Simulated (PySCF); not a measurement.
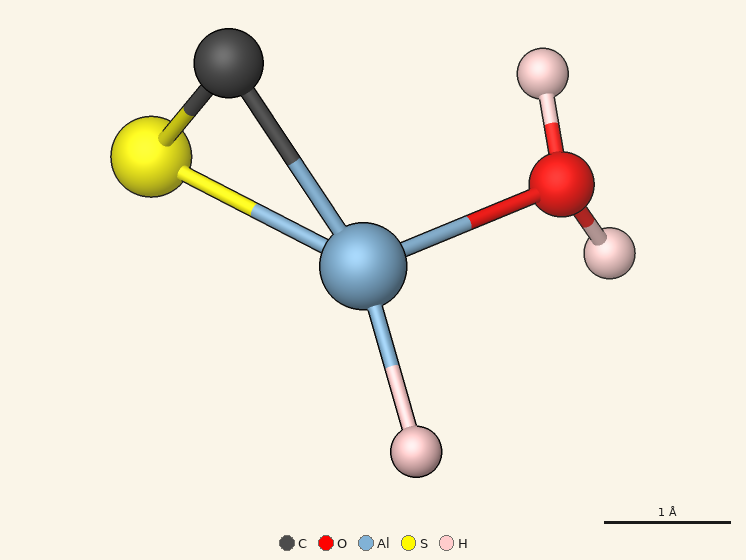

The computed structure is the end point of a PBE0-D4/def2-TZVP optimisation. No frequency run is at hand to confirm it as a minimum.

Description:

Formula CH₃AlOS. This geometry has C1 symmetry. Coordination, clear cases only: 1 O trigonal pyramidal.

The PBE0-D4/def2-TZVP run behind this (7 atoms in its input) took 2.6 min of wall time on 2 threads of AMD EPYC 7B13. The host was shared, so the time is rough.
